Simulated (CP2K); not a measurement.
# Glyoxal: C 1s absorption

The C K edge of one free molecule of glyoxal (C₂H₂O₂), computed by linear-response time-dependent DFT in CP2K (PBE with 45 % exact exchange, aug-cc-pVTZ basis) at a relaxed geometry; the core level is corrected by the GW2X method. Each line is drawn as a Gaussian of 0.4 eV full width. The dashed line marks the ionisation threshold.

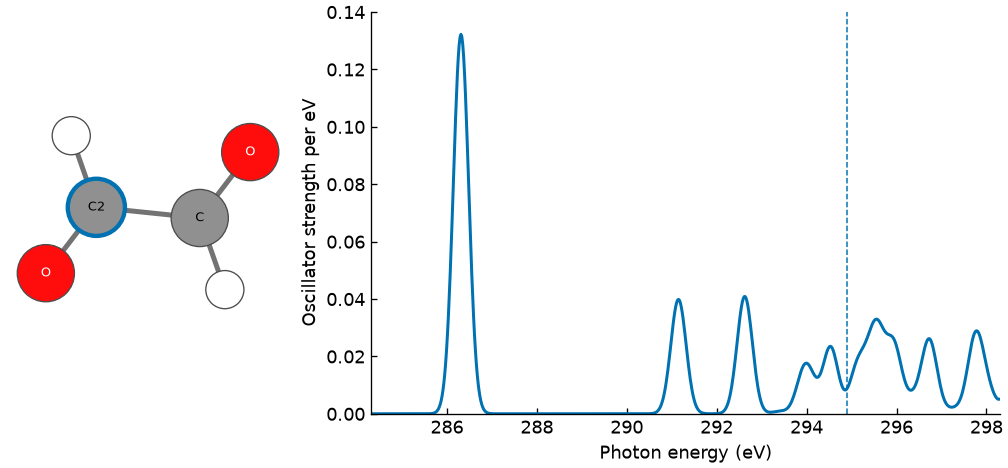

The first maximum lies at 286.3 eV, 8.6 eV below the threshold at 294.9 eV. C2 stands for two atoms with the same bonds; the curves are for one atom. C 1s lines computed in this way lie anywhere from about right to 2.5 eV too high, depending on the molecule; vibrations are left out. Above the threshold the continuum is cut into single lines by the finite basis, so their positions mean little.

The run (CP2K, core-level spectrum, PBEh(45%), all-electron, C2H2O2, 6 atoms, basis aug-cc-pVTZ) took 26 s on 2 threads of Arm Neoverse V2, shared host.
